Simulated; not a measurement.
GeH2Cl3F: geometry relaxation (part 1 of 2)

System: GeH2Cl3F.
Method: RKS PBE0/def2-SVP.

The input holds or restrains some coordinates. It belongs to a series of runs on one base structure; here: pulled along the bonds that form and break, towards end B. Figures and captions count atoms from 1; the log counts them from 0 in places.

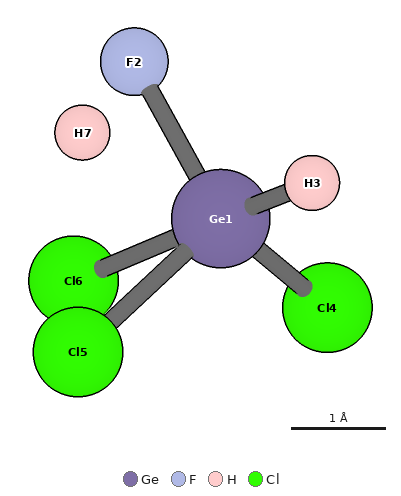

**Figure 1.** The starting structure (ball-and-stick view, seen at a tilt; atoms are numbered from 1 in the order of the input). Sticks mark near contacts. Bond lengths as drawn: Cl–Ge 2.22 to 2.52 Å, F–Ge 2.03 Å and Ge–H 1.55 Å.

Summary

- outcome: converged under the restraints of the input
- total energy: −96795.9415 eV
- mean-field energy: −96795.9415 eV
- largest force (length of the vector) at the end, held atoms and coordinates included: 0.605 eV/Å
- hardware: 2 threads of Intel Xeon (Granite Rapids), 32 GiB of memory available, shared host
- wall time: 21 s (CPU time 39 s)
- peak memory: 0.3 GiB

Input
```yaml
crystal:
  periodic: [false, false, false]
  atoms:
    - { symbol: Ge, position_ang: [0.0, 0.0, 0.0] }
    - { symbol: F, position_ang: [0.0, 0.0, 2.03] }
    - { symbol: H, position_ang: [1.4616, 0.0, -0.5162] }
    - { symbol: Cl, position_ang: [-1.0456, 1.8115, -0.7393] }
    - { symbol: Cl, position_ang: [-1.0456, -1.8115, -0.7393] }
    - { symbol: Cl, position_ang: [-2.3914, 0.0, 0.7946] }
    - { symbol: H, position_ang: [-1.1996, 0.0, 1.915] }
basis:
  gaussian: { orbitals: def2-SVP }
hamiltonian:
  xc: pbe0
relax:
  f_tol: 0.15
  max_steps: 25
  restrain:
    - { distance: [0, 5], at: 2.22, k: 30.0 }
    - { distance: [6, 1], at: 0.92, k: 30.0 }
    - { distance: [0, 1], at: 2.88, k: 30.0 }
    - { distance: [6, 5], at: 2.57, k: 30.0 }
output:
  orbitals: {}
```

Command:
```bash
dft run input.yaml --threads 2 --pin off --max-ram 3072MiB --backend cpu --events-out ev --progress --plain --runs-dir out
```

What the program printed
```
The last accepted step is kept in [file] (removed where the run ends without a failure and the disk answers)
Engine: dft, x86_64-unknown-linux-gnu
Functional definition: PBE0
  parameter a = 0.25
  parameter kappa = 0.804
  parameter beta = 0.06672455060314922
  exchange = (1 - a)*pbe_x(kappa = kappa, mu = beta*pi^2/3) + a*exact_x
  correlation = pbe_c(beta = beta)
1104 factors; integrals over basis functions are off by at most 3.6e-4 eV
mean field evaluation 1: about -96790.8045 eV, gradient 3.5e1 eV
mean field evaluation 2: about -96787.7922 eV, gradient 5.4e1 eV
mean field evaluation 4: about -96793.2119 eV, gradient 2.0e0 eV
mean field evaluation 8: about -96793.2506 eV, gradient 1.3e-1 eV
mean field evaluation 16: about -96793.2506 eV, gradient 1.5e-5 eV
mean field -96793.25059703 eV, -3557.0863506191 hartree, gradient 1.5e-5 eV, S^2 0.000000; 0 other end points of the search recorded, 0 dependent functions left out
the calculation of the forces begins
reference -96793.25061899 eV, -3557.0863514262 hartree; 47, 47 occupied and 63, 63 virtual orbitals, 1104 factors
relax step   1: F+E_penalty+E_count = -96793.25059703 eV  Δ(F+E_penalty+E_count) = +0.000e0 eV  max|allowed force component| = 3.677e0 eV/Å  E_restraint = 26.49864008 eV  max|allowed force component, restraints' pulls added| = 2.840e1 eV/Å  Δτ_max = 0.0000 Å  (30 SCF iters, accepted)
  distance Ge 0 - Cl 5 = 2.5200 Å
  distance H 6 - F 1 = 1.2051 Å
  distance Ge 0 - F 1 = 2.0300 Å
  distance H 6 - Cl 5 = 1.6358 Å
these checks for a lower state are left out or cut short: starts, cluster_reference, orbital_swaps, neighbouring_geometries, increment
1104 factors; integrals over basis functions are off by at most 4.0e-4 eV
mean field -96793.14861991 eV, -3557.0826030292 hartree, gradient 2.1e-5 eV, S^2 0.000000; 0 other end points of the search recorded, 0 dependent functions left out
the calculation of the forces begins
reference -96793.14864180 eV, -3557.0826038337 hartree; 47, 47 occupied and 63, 63 virtual orbitals, 1104 factors
relax step   2: F+E_penalty+E_count = -96793.14861991 eV  Δ(F+E_penalty+E_count) = +1.020e-1 eV  max|allowed force component| = 2.999e0 eV/Å  E_restraint = 11.67150641 eV  max|allowed force component, restraints' pulls added| = 1.886e1 eV/Å  Δτ_max = 0.1948 Å  (36 SCF iters, accepted)
  distance Ge 0 - Cl 5 = 2.4791 Å
  distance H 6 - F 1 = 1.0629 Å
  distance Ge 0 - F 1 = 2.3160 Å
  distance H 6 - Cl 5 = 1.9597 Å
these checks for a lower state are left out or cut short: starts, cluster_reference, orbital_swaps, neighbouring_geometries, increment
1104 factors; integrals over basis functions are off by at most 3.3e-4 eV
mean field evaluation 32: about -96793.1886 eV, gradient 1.7e-5 eV
mean field -96793.18855087 eV, -3557.0840704649 hartree, gradient 1.9e-5 eV, S^2 0.000000; 0 other end points of the search recorded, 0 dependent functions left out
the calculation of the forces begins
reference -96793.18857270 eV, -3557.0840712669 hartree; 47, 47 occupied and 63, 63 virtual orbitals, 1104 factors
relax step   3: F+E_penalty+E_count = -96793.18855087 eV  Δ(F+E_penalty+E_count) = -3.993e-2 eV  max|allowed force component| = 2.491e0 eV/Å  E_restraint = 3.29798055 eV  max|allowed force component, restraints' pulls added| = 8.619e0 eV/Å  Δτ_max = 0.1947 Å  (31 SCF iters, accepted)
  distance Ge 0 - Cl 5 = 2.4044 Å
  distance H 6 - F 1 = 0.9085 Å
  distance Ge 0 - F 1 = 2.5831 Å
  distance H 6 - Cl 5 = 2.2576 Å
these checks for a lower state are left out or cut short: starts, cluster_reference, orbital_swaps, neighbouring_geometries, increment
1104 factors; integrals over basis functions are off by at most 3.3e-4 eV
mean field -96794.08216360 eV, -3557.1169101270 hartree, gradient 1.7e-5 eV, S^2 0.000000; 0 other end points of the search recorded, 0 dependent functions left out
the calculation of the forces begins
reference -96794.08218583 eV, -3557.1169109439 hartree; 47, 47 occupied and 63, 63 virtual orbitals, 1104 factors
relax step   4: F+E_penalty+E_count = -96794.08216360 eV  Δ(F+E_penalty+E_count) = -8.936e-1 eV  max|allowed force component| = 1.801e0 eV/Å  E_restraint = 0.18807507 eV  max|allowed force component, restraints' pulls added| = 2.009e0 eV/Å  Δτ_max = 0.1943 Å  (30 SCF iters, accepted)
  distance Ge 0 - Cl 5 = 2.2867 Å
  distance H 6 - F 1 = 0.9139 Å
  distance Ge 0 - F 1 = 2.8291 Å
  distance H 6 - Cl 5 = 2.4961 Å
these checks for a lower state are left out or cut short: starts, cluster_reference, orbital_swaps, neighbouring_geometries, increment
1104 factors; integrals over basis functions are off by at most 3.3e-4 eV
mean field -96794.83688611 eV, -3557.1446456675 hartree, gradient 2.3e-5 eV, S^2 0.000000; 0 other end points of the search recorded, 0 dependent functions left out
the calculation of the forces begins
reference -96794.83690849 eV, -3557.1446464902 hartree; 47, 47 occupied and 63, 63 virtual orbitals, 1104 factors
relax step   5: F+E_penalty+E_count = -96794.83688611 eV  Δ(F+E_penalty+E_count) = -7.547e-1 eV  max|allowed force component| = 8.666e-1 eV/Å  E_restraint = 0.01742765 eV  max|allowed force component, restraints' pulls added| = 1.334e0 eV/Å  Δτ_max = 0.1948 Å  (29 SCF iters, accepted)
  distance Ge 0 - Cl 5 = 2.2347 Å
  distance H 6 - F 1 = 0.9371 Å
  distance Ge 0 - F 1 = 2.8717 Å
  distance H 6 - Cl 5 = 2.5458 Å
these checks for a lower state are left out or cut short: starts, cluster_reference, orbital_swaps, neighbouring_geometries, increment
1106 factors; integrals over basis functions are off by at most 3.3e-4 eV
mean field -96795.26653436 eV, -3557.1604349496 hartree, gradient 1.0e-5 eV, S^2 0.000000; 0 other end points of the search recorded, 0 dependent functions left out
the calculation of the forces begins
reference -96795.26655715 eV, -3557.1604357873 hartree; 47, 47 occupied and 63, 63 virtual orbitals, 1106 factors
relax step   6: F+E_penalty+E_count = -96795.26653436 eV  Δ(F+E_penalty+E_count) = -4.296e-1 eV  max|allowed force component| = 7.650e-1 eV/Å  E_restraint = 0.00973838 eV  max|allowed force component, restraints' pulls added| = 1.092e0 eV/Å  Δτ_max = 0.2000 Å  (28 SCF iters, accepted)
  distance Ge 0 - Cl 5 = 2.2245 Å
  distance H 6 - F 1 = 0.9344 Å
  distance Ge 0 - F 1 = 2.8781 Å
  distance H 6 - Cl 5 = 2.5495 Å
these checks for a lower state are left out or cut short: starts, cluster_reference, orbital_swaps, neighbouring_geometries, increment
1106 factors; integrals over basis functions are off by at most 3.4e-4 eV
mean field evaluation 64: about -96795.6352 eV, gradient 2.3e-5 eV
mean field -96795.63518673 eV, -3557.1739826744 hartree, gradient 2.3e-5 eV, S^2 0.000000; 0 other end points of the search recorded, 0 dependent functions left out
the calculation of the forces begins
reference -96795.63520945 eV, -3557.1739835091 hartree; 47, 47 occupied and 63, 63 virtual orbitals, 1106 factors
relax step   7: F+E_penalty+E_count = -96795.63518673 eV  Δ(F+E_penalty+E_count) = -3.687e-1 eV  max|allowed force component| = 7.771e-1 eV/Å  E_restraint = 0.00690406 eV  max|allowed force component, restraints' pulls added| = 7.446e-1 eV/Å  Δτ_max = 0.1970 Å  (28 SCF iters, accepted)
  distance Ge 0 - Cl 5 = 2.2112 Å
  distance H 6 - F 1 = 0.9304 Å
  distance Ge 0 - F 1 = 2.8833 Å
  distance H 6 - Cl 5 = 2.5538 Å
these checks for a lower state are left out or cut short: starts, cluster_reference, orbital_swaps, neighbouring_geometries, increment
1106 factors; integrals over basis functions are off by at most 3.7e-4 eV
mean field -96795.87467218 eV, -3557.1827836022 hartree, gradient 7.6e-6 eV, S^2 0.000000; 0 other end points of the search recorded, 0 dependent functions left out
the calculation of the forces begins
reference -96795.87469486 eV, -3557.1827844358 hartree; 47, 47 occupied and 63, 63 virtual orbitals, 1106 factors
relax step   8: F+E_penalty+E_count = -96795.87467218 eV  Δ(F+E_penalty+E_count) = -2.395e-1 eV  max|allowed force component| = 7.428e-1 eV/Å  E_restraint = 0.00760443 eV  max|allowed force component, restraints' pulls added| = 3.910e-1 eV/Å  Δτ_max = 0.1999 Å  (29 SCF iters, accepted)
  distance Ge 0 - Cl 5 = 2.2039 Å
  distance H 6 - F 1 = 0.9267 Å
  distance Ge 0 - F 1 = 2.8888 Å
  distance H 6 - Cl 5 = 2.5589 Å
these checks for a lower state are left out or cut short: starts, cluster_reference, orbital_swaps, neighbouring_geometries, increment
1107 factors; integrals over basis functions are off by at most 6.6e-4 eV
mean field -96795.94151675 eV, -3557.1852400948 hartree, gradient 1.7e-5 eV, S^2 0.000000; 0 other end points of the search recorded, 0 dependent functions left out
the calculation of the forces begins
reference -96795.94153950 eV, -3557.1852409311 hartree; 47, 47 occupied and 63, 63 virtual orbitals, 1107 factors
relax step   9: F+E_penalty+E_count = -96795.94151675 eV  Δ(F+E_penalty+E_count) = -6.684e-2 eV  max|allowed force component| = 6.004e-1 eV/Å  E_restraint = 0.00952369 eV  max|allowed force component, restraints' pulls added| = 1.044e-1 eV/Å  Δτ_max = 0.1625 Å  (28 SCF iters, accepted)
```

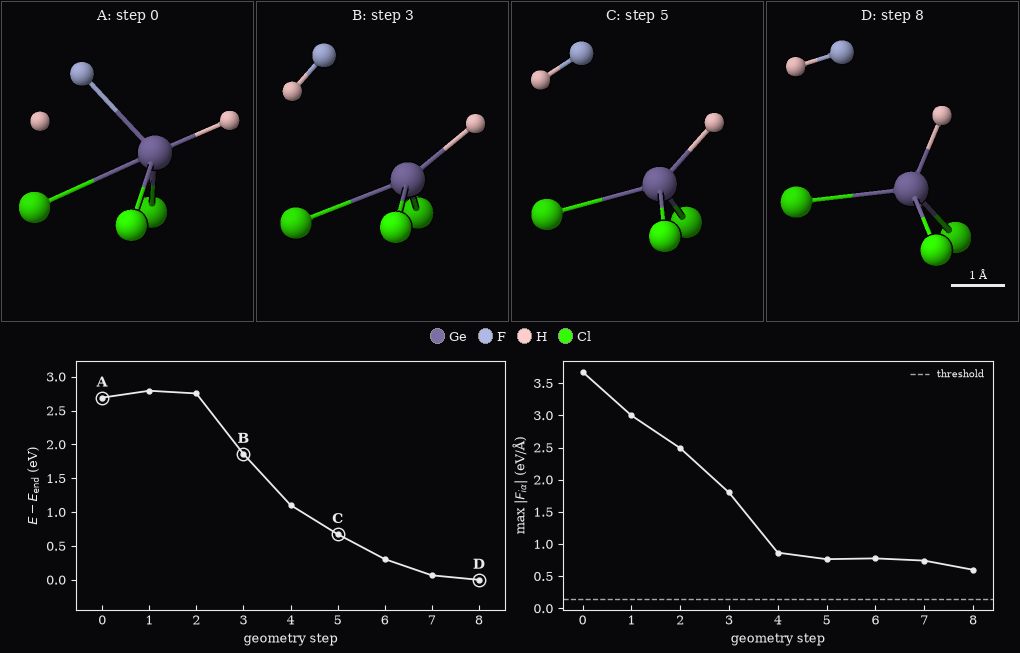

**Figure 2.** Frames of the restrained relaxation (ball-and-stick view, seen on its broad side) above the curves, on which the letters mark them (the first geometry is step 0 here and step 1 in the log).
